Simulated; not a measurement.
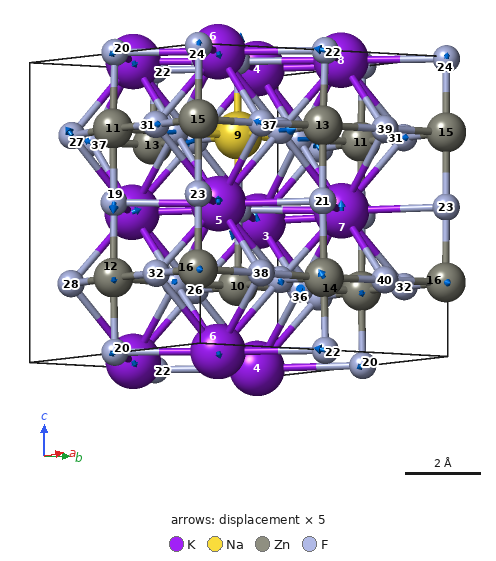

This is a relaxation of a defect cell of composition K8NaZn7F24. The starting structure is drawn; blue arrows show the displacements, magnified 5 times.

The picture is a ball-and-stick view of the cell of the calculation (origin shifted), seen from a free direction.

The atoms of the start lie slightly off their symmetric places, so part of the fall in energy undoes that.

The calculation used an electronic-structure code, DFT, PBEsol, PAW, plane waves. Settings: plane-wave cutoff 420 eV; k-point mesh 1 × 1 × 1; mesh shifted by (0.25, 0.25, 0.25); collinear spin; atoms relaxed in a fixed cell; force threshold 0.03 eV/Å; at most 80 steps.

Q: Atoms of which element are displaced furthest, and by how much?

A: Fluorine: up to 0.17 Å, against 0.09 Å for potassium.

Q: What happened in the run?

A: After 3 accepted moves (4 points after the start) the energy has fallen by 1.135 eV per cell of the calculation. Largest force component: 2.3 eV/Å at the start, 0.022 eV/Å at the end. The line search rejected the trial step at point 3 of the run. The largest moves, 0.17 Å, are those of F atoms. By element the largest moves are F 0.17 Å, K 0.09 Å, Zn 0.06 Å, Na 0.01 Å. The lattice vectors keep their values. Near-neighbour distances that change, for instance: F–Zn 2.065 → 1.885 Å, F–Na 1.987 → 2.167 Å, F–Na 2.010 → 2.167 Å, F–Zn 2.039 → 1.885 Å. Among the angles between lasting bonds that change: K–F–K 179.8° → 173.7°, K–F–K 179.1° → 173.7°, K–F–Na 91.8° → 86.7°.

Limits of the set-up: the periodic images lie only 8.1 Å apart, so the values are limited by the cell's size.

Cost: the PBEsol relaxation behind this (40 atoms in its input) took 4 s on one NVIDIA GB200 GPU, with 8 threads of Arm Neoverse V2. Launch command: `dft run in.yaml --threads 8 --pin off --max-ram 118750MiB --runs-dir r --events-out ev --progress --plain --backend cuda --devices 0, --max-vram 170GiB`. The host was shared, and the program was a development build.
